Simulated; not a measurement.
# Single-point calculation of Ni

- system: Ni (Fm-3m, 1 atom in the cell)
- method: DFT, RPBE, all-electron datasets made for the crystal

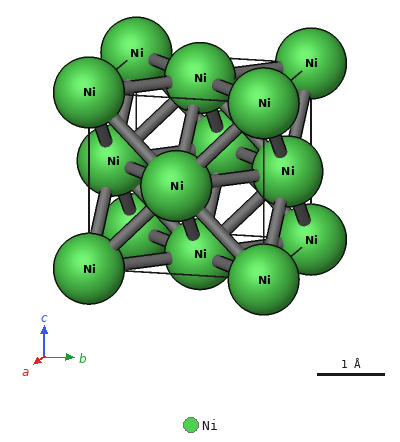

The structure (ball-and-stick view of the cell 4 times as large as that of the calculation, set on its symmetry axes, seen slightly off an axis). An atom can appear more than once, as a periodic image.

Input file
```yaml
crystal:
  lattice:
    - [0.0, 1.3584763536, 1.3584763536]
    - [1.3584763536, 0.0, 1.3584763536]
    - [1.3584763536, 1.3584763536, 0.0]
  atoms:
    - { symbol: Ni, position: [0.0, 0.0, 0.0], spin: 1.0 }
  symmetry: { detect: false }
magnetization:
  spin_polarized: true
kpoints:
  mp_grid: { grid: [21, 21, 21] }
scf:
  occupations: { method: fermi_dirac, width: 0.05 }
hamiltonian:
  xc: rpbe
  pseudopotentials: { kind: all_electron, datasets: crystal }
output:
  forces: true
  stress: true
  eigenvalues: true
```

Launch command:
```bash
dft run input.yaml --threads 1 --pin off --max-ram 3072MiB --backend cpu --events-out ev --progress --plain --runs-dir out
```

Log
```
hamiltonian.pseudopotentials.datasets: crystal makes datasets for this crystal and solves the spheres of its atoms anew in each pass: cutoff 640.0 eV, the density's 2560.0 eV; recipe 4e3ed160b8c3.33, for an error of 0.50 meV an atom under PBE, 0.5 meV for the cell; an energy difference from a run of another recipe may be off by several times the error for the cell, under r2SCAN by more, where some 0.1 meV an atom stays at smaller errors; Ni in spheres of 0.958 Å, 18 of its electrons in bands
Engine: dft, aarch64-unknown-linux-gnu
Pseudopotentials: kind: all_electron
Pseudopotential: Ni, paw, valence charge 18, recommended cutoff 640 eV (normal), crystal/all_electron/pbe/scalar/gaussian/Ni, Koelling and Harmon's equation, gaussian nucleus
Functional definition: RPBE
  parameter kappa = 0.804
  parameter beta = 0.06672455060314922
  exchange = rpbe_x(kappa = kappa, mu = beta*pi^2/3)
  correlation = pbe_c(beta = beta)
Error: memory limit exceeded: the `scf loop` phase needs 6.73 GiB against the run's memory maximum of 3.00 GiB; largest carriers: site augmentations 5.38 GiB, ion tables 0.60 GiB, wavefunctions 0.36 GiB, unmodelled-tail allowance 0.28 GiB, plane-wave basis 0.07 GiB; this run sums exchange and correlation above basis.xc_grid: 1 (its plan line states the level, which a resume's fixed deck keeps): xc box scratch, where this phase holds it, is freed by typing basis.xc_grid: 1 where that is served, the dense box, on which forces and the stress change with where the atoms sit on the grid; above 1 it holds sets of fields, each of the dense FFT grid's size, one where xc_sum_sets_ram_shed is told, and more where that grid is small for the threads, which a lower --threads can ease, or where more sets divide its points along the first axis more evenly among the threads; basis.xc_grid: 2 can take less where it holds more than four sets; beside a kernel that the sum folds it holds no such fields, which stand under nonlocal-correlation fold; on files that bring a core charge a lower level frees more under converged xc re-evaluation or converged xc re-evaluation excess, where this phase holds it, and far more under ion tables or, behind the SCF, source scf tables, which hold that charge on the exchange–correlation grid, the cube of the level in points for each point of the dense grid (where the key is left out runs that use forces, runs that use the stress, dielectric runs by a finite field, finite-displacement phonons, runs of phonons.displacement_patterns under a GGA or a meta-GGA, phonons by method: dfpt, dielectric runs by the response, runs on support functions, runs on PAW files under a meta-GGA or a hybrid on one, runs at kind: all_electron or under a hybrid on a GGA, runs under a text's formulas of a gradient, and runs on PAW files that evaluate rPW86 or Becke's exchange or LYP's correlation can take a finer level, which can go by the root key accuracy; a number is taken as typed; a frozen pass over a finer state takes that state's level too); a lower level also moves a phonon response's frequencies, a U that a linear-response series measures and a field's Born charges, by the response (dielectric, § Limitations, in the input reference) or by a finite field; with basis.ecutrho_ratio left out a phonons.method: dfpt run under a GGA can take a denser grid at level 1, and more memory; under checkpoint.post_process_only, output.atomic_orbital_hamiltonian's pass stands at its saved state's level: that level is lowered only in the run that saves the state, and a lower --threads takes less chiefly on a dense grid that is small for the threads; wavefunction blocks cannot be spilled: a run that solves its atoms' spheres anew in each pass reads every wavefunction block at once
with nothing else changed it takes a maximum of at least 6.74 GiB, with nothing to spare, and 7.41 GiB leaves up to a tenth: --max-ram 7.41GiB where that set the maximum, else more of the term that did, and with no share typed, where 7.41 GiB is over 0.88 of the host's memory or its container's limit, a share of 0.88 or more that holds the maximum too (--max-ram-frac F), where one does; The budget is ten elevenths of this run's memory maximum, which was set by `override`, `--max-ram`. Only more of that lifts it, as far as the next of its terms, where there is one: `probe`, the memory found free on the host or within its container's limit (plus what this process already holds); `hard-limit-fraction`, `--max-ram-frac`'s share of the host's memory or its container's limit, at most the whole. Or run on fewer --threads (every phase holds memory for each worker), or reduce the deck (k-points, bands, cutoff, basis.xc_grid; a resume cannot: its deck is fixed); --dry-run prints the memory plan (there is none under scf.eigensolver.kind: dense, nor of a phonons: deck that is refused for the q-mesh of its integrals; under relax.cell it leaves out what runs after the relaxation; the manual's page Python interface lists what else it leaves out, under The engine at run.memory_plan())
```

What the run reported

- outcome: refused by the program
- space group (tolerance 0.01 Å): Fm-3m (225)
- hardware: 1 thread of Arm Neoverse V1, 112 GiB of memory available, shared host

Settings chosen away from the usual ones: crystal.symmetry = {"detect": false}, hamiltonian.xc = "rpbe". The program refused the input: “memory limit exceeded: the `scf loop` phase needs 6.73 GiB against the run's memory maximum of 3.00 GiB; largest carriers: site augmentations 5.38 GiB, ion tables 0.60 GiB, wavefunctions 0.36 GiB, unmodelled-tail allowance 0.28 GiB, plane-wave basis 0.07 GiB …”

The run behind this lasted 0.83 s of wall time on one thread of Arm Neoverse V1. The machine was shared, and the program was a development build.
